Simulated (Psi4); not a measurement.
**Single-point calculation of C2H3N**

- system: C2H3N (isocyanomethane), SMILES [C-]#[N+]C
- method: MP2/cc-pVDZ, RHF (Psi4 1.11)

The geometry comes from this level: PBE0-D4/def2-TZVP.

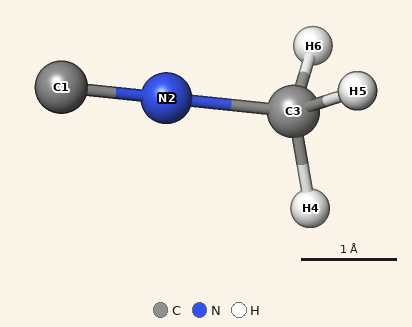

**Figure 1.** The structure as given in the input (ball-and-stick view, seen at a tilt; atoms are numbered from 1 in the order of the input). Bond lengths as drawn: C–H 1.09 Å and C–N 1.16 to 1.41 Å.

## Input (input.in)
```
memory 1600 MB

molecule {
  0 1
  C      0.799440    -1.723200     0.884040
  N      0.355210    -0.765800     0.392860
  C     -0.182520     0.393390    -0.201820
  H     -1.130780     0.156250    -0.686030
  H      0.510850     0.783150    -0.948300
  H     -0.352210     1.156210     0.559240
  units angstrom
  symmetry c1
}

set puream true
set scf_type direct
set num_frozen_docc 3
set ints_tolerance 1e-10
set maxiter 60

energy("mp2/cc-pVDZ")
```

Hardware: 1 thread of Intel Xeon @ 2.70GHz, 189 GiB of memory available, shared host.

Launched with:
```bash
psi4 input.in input.out -n 1
```

## The program's output
```
Psi4 1.11 release

   => Loading Basis Set <=

    Name: CC-PVDZ
    Role: ORBITAL
    Keyword: BASIS

         ---------------------------------------------------------
                                   SCF
                              RHF Reference
                        1 Threads,   1525 MiB Core
         ---------------------------------------------------------

  ==> Geometry <==

    Molecular point group: c1
    Full point group: C1

    Geometry (in Angstrom), charge = 0, multiplicity = 1:

       Center              X                  Y                   Z               Mass
    ------------   -----------------  -----------------  -----------------  -----------------
         C            0.521636354800    -1.124337400169     0.576814914887    12.000000000000
         N            0.077406354800    -0.166937400169     0.085634914887    14.003074004430
         C           -0.460323645200     0.992252599831    -0.509045085113    12.000000000000
         H           -1.408583645200     0.755112599831    -0.993255085113     1.007825032230
         H            0.233046354800     1.382012599831    -1.255525085113     1.007825032230
         H           -0.630013645200     1.755072599831     0.252014914887     1.007825032230

  Running in c1 symmetry.

  Rotational constants: A =      5.29872  B =      0.33997  C =      0.33997 [cm^-1]
  Rotational constants: A = 158851.69926  B =  10191.98653  C =  10191.97833 [MHz]
  Nuclear repulsion =   60.351596915026484

  Charge       = 0
  Multiplicity = 1
  Electrons    = 22
  Nalpha       = 11
  Nbeta        = 11

  ==> Algorithm <==

  SCF Algorithm Type is DIRECT.
  DIIS enabled.
  MOM disabled.
  Fractional occupation disabled.
  Guess Type is SAD.
  Energy threshold   = 1.00e-08
  Density threshold  = 1.00e-08
  Integral threshold = 1.00e-10

  ==> Primary Basis <==

  Basis Set: CC-PVDZ
    Blend: CC-PVDZ
    Number of shells: 27
    Number of basis functions: 57
    Number of Cartesian functions: 60
    Spherical Harmonics?: true
    Max angular momentum: 2

   => Loading Basis Set <=

    Name: (CC-PVDZ AUX)
    Role: JKFIT
    Keyword: DF_BASIS_SCF

  Starting with a DF guess...

  ==> Integral Setup <==

  DFHelper Memory: AOs need 0.008 GiB; user supplied 1.118 GiB.
  SCF_SUBTYPE=INCORE selected. In-core MEM_DF algorithm will be used.
  Using in-core AOs.

  ==> MemDFJK: Density-Fitted J/K Matrices <==

    J tasked:                   Yes
    K tasked:                   Yes
    wK tasked:                   No
    Memory [MiB]:              1144
    Algorithm:                 Core
    Schwarz Cutoff:           1E-10
    Mask sparsity (%):       0.0000
    Fitting Condition:        1E-10

   => Auxiliary Basis Set <=

  Basis Set: (CC-PVDZ AUX)
    Blend: CC-PVDZ-JKFIT
    Number of shells: 99
    Number of basis functions: 279
    Number of Cartesian functions: 318
    Spherical Harmonics?: true
    Max angular momentum: 3

  Minimum eigenvalue in the overlap matrix is 7.1838607498E-03.
  Reciprocal condition number of the overlap matrix is 1.4703963536E-03.
    Using symmetric orthogonalization.

  ==> Pre-Iterations <==

  SCF Guess: Superposition of Atomic Densities via on-the-fly atomic UHF (no occupation information).

   -------------------------
    Irrep   Nso     Nmo
   -------------------------
     A         57      57
   -------------------------
    Total      57      57
   -------------------------

  ==> Iterations <==

                           Total Energy        Delta E     RMS |[F,P]|

   @DF-RHF iter SAD:  -131.02826030782191   -1.31028e+02   0.00000e+00
   @DF-RHF iter   1:  -131.86571479786653   -8.37454e-01   3.89355e-03 DIIS/ADIIS
   @DF-RHF iter   2:  -131.90183397906776   -3.61192e-02   1.03661e-03 DIIS/ADIIS
   @DF-RHF iter   3:  -131.90456945424603   -2.73548e-03   3.41963e-04 DIIS/ADIIS
   @DF-RHF iter   4:  -131.90490011820435   -3.30664e-04   1.57218e-04 DIIS/ADIIS
   @DF-RHF iter   5:  -131.90494006547343   -3.99473e-05   3.81266e-05 DIIS
   @DF-RHF iter   6:  -131.90494351771923   -3.45225e-06   5.33621e-06 DIIS
   @DF-RHF iter   7:  -131.90494359848734   -8.07681e-08   1.29168e-06 DIIS
   @DF-RHF iter   8:  -131.90494360274676   -4.25942e-09   3.61274e-07 DIIS
   @DF-RHF iter   9:  -131.90494360308492   -3.38161e-10   3.49553e-08 DIIS
   @DF-RHF iter  10:  -131.90494360308810   -3.18323e-12   5.02296e-09 DIIS

  DF guess converged.

  ==> DirectJK: Integral-Direct J/K Matrices <==

    J tasked:                  Yes
    K tasked:                  Yes
    wK tasked:                  No
    Integrals threads:           1
    Screening Type:           CSAM
    Screening Cutoff:        1E-10
    Incremental Fock:           No

   @RHF iter  11:  -131.90515743896000   -1.31905e+02   1.14117e-05 DIIS
   @RHF iter  12:  -131.90515763070982   -1.91750e-07   1.88282e-06 DIIS
   @RHF iter  13:  -131.90515763710658   -6.39676e-09   5.33948e-07 DIIS
   @RHF iter  14:  -131.90515763766754   -5.60959e-10   1.53715e-07 DIIS
   @RHF iter  15:  -131.90515763771543   -4.78906e-11   7.14109e-08 DIIS
   @RHF iter  16:  -131.90515763772476   -9.32232e-12   1.70103e-08 DIIS
   @RHF iter  17:  -131.90515763772561   -8.52651e-13   4.25881e-09 DIIS
  Energy and wave function converged.

  ==> Post-Iterations <==

    Orbital Energies [Eh]
    ---------------------

    Doubly Occupied:

       1A    -15.595794     2A    -11.308000     3A    -11.272634
       4A     -1.273159     5A     -1.028616     6A     -0.739587
       7A     -0.641175     8A     -0.641171     9A     -0.468312
      10A     -0.468309    11A     -0.464612

    Virtual:

      12A      0.172970    13A      0.190487    14A      0.190489
      15A      0.268990    16A      0.268992    17A      0.319762
      18A      0.455813    19A      0.587145    20A      0.587153
      21A      0.594223    22A      0.762131    23A      0.762139
      24A      0.803970    25A      0.824743    26A      0.824747
      27A      0.883470    28A      1.048375    29A      1.048375
      30A      1.121983    31A      1.242432    32A      1.286502
      33A      1.286505    34A      1.385923    35A      1.385924
      36A      1.574357    37A      1.640906    38A      1.651368
      39A      1.651371    40A      1.734670    41A      1.852925
      42A      1.852929    43A      1.959755    44A      1.959765
      45A      1.961197    46A      2.142294    47A      2.142316
      48A      2.243802    49A      2.406217    50A      2.406221
      51A      2.418819    52A      2.726166    53A      2.750951
      54A      2.750956    55A      3.036002    56A      3.036018
      57A      3.579163

    Final Occupation by Irrep:
              A
    DOCC [    11 ]
    NA   [    11 ]
    NB   [    11 ]

  @RHF Final Energy:  -131.90515763772561

   => Energetics <=

    Nuclear Repulsion Energy =             60.3515969150264837
    One-Electron Energy =                -296.7107728651236016
    Two-Electron Energy =                 104.4540183123715167
    Total Energy =                       -131.9051576377256083

Computation Completed

Properties will be evaluated at   0.000000,   0.000000,   0.000000 [a0]

Properties computed using the SCF density matrix

 Multipole Moments:

 ------------------------------------------------------------------------------------
     Multipole            Electronic (a.u.)      Nuclear  (a.u.)        Total (a.u.)
 ------------------------------------------------------------------------------------

 L = 1.  Multiply by 2.5417464519 to convert [e a0] to [Debye]
 Dipole X            :          1.1531340           -1.6928737           -0.5397397
 Dipole Y            :         -2.4858478            3.6493015            1.1634538
 Dipole Z            :          1.2752799           -1.8721552           -0.5968753
 Magnitude           :                                                    1.4146391

 ------------------------------------------------------------------------------------

	total time  =          4 seconds =       0.07 minutes

  //>>>>>>>>>>>>>>>>>>>>>>>>>>>>>>>>>>>//
  //               DFMP2               //
  //<<<<<<<<<<<<<<<<<<<<<<<<<<<<<<<<<<<//

   => Loading Basis Set <=

    Name: (CC-PVDZ AUX)
    Role: RIFIT
    Keyword: DF_BASIS_MP2

	 --------------------------------------------------------
	                          DF-MP2
	      2nd-Order Density-Fitted Moller-Plesset Theory
	              RMP2 Wavefunction,   1 Threads

	 --------------------------------------------------------

   => Auxiliary Basis Set <=

  Basis Set: (CC-PVDZ AUX)
    Blend: CC-PVDZ-RI
    Number of shells: 72
    Number of basis functions: 210
    Number of Cartesian functions: 243
    Spherical Harmonics?: true
    Max angular momentum: 3

	 --------------------------------------------------------
	                 NBF =    57, NAUX =   210
	 --------------------------------------------------------
	   CLASS    FOCC     OCC    AOCC    AVIR     VIR    FVIR
	   PAIRS       3      11       8      46      46       0
	 --------------------------------------------------------

	-----------------------------------------------------------
	 ==================> DF-MP2 Energies <====================
	-----------------------------------------------------------
	 Reference Energy          =    -131.9051576377256083 [Eh]
	 Singles Energy            =      -0.0000000000000000 [Eh]
	 Same-Spin Energy          =      -0.1005629791565201 [Eh]
	 Opposite-Spin Energy      =      -0.3102977344943492 [Eh]
	 Correlation Energy        =      -0.4108607136508692 [Eh]
	 Total Energy              =    -132.3160183513764707 [Eh]
	-----------------------------------------------------------
	 ================> DF-SCS-MP2 Energies <==================
	-----------------------------------------------------------
	 SCS Same-Spin Scale       =       0.3333333333333333 [-]
	 SCS Opposite-Spin Scale   =       1.2000000000000000 [-]
	 SCS Same-Spin Energy      =      -0.0335209930521734 [Eh]
	 SCS Opposite-Spin Energy  =      -0.3723572813932190 [Eh]
	 SCS Correlation Energy    =      -0.4058782744453924 [Eh]
	 SCS Total Energy          =    -132.3110359121710076 [Eh]
	-----------------------------------------------------------

	total time  =          0 seconds =       0.00 minutes

    Psi4 run time: 0:00:04.17
```

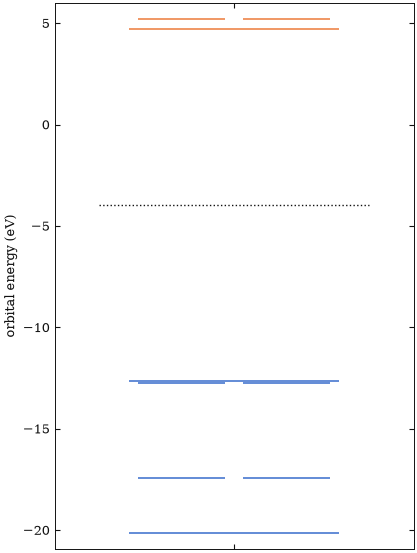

**Figure 2.** Orbital energies near the frontier (SCF reference); the dotted line parts filled from empty levels, and levels within 0.02 eV of each other stand side by side. Highest filled −12.64 eV, lowest empty 4.71 eV, 17.35 eV apart.

## Results in brief

```csv
quantity,value
outcome,converged
total energy,−132.316018 hartree
SCF energy,−131.905158 hartree
MP2 energy,−132.316018 hartree
correlation energy,−0.410861 hartree
basis functions,57
HOMO of the SCF reference,−12.64 eV
LUMO of the SCF reference,4.71 eV
wall time,5.7 s
peak memory,0.21 GiB
```
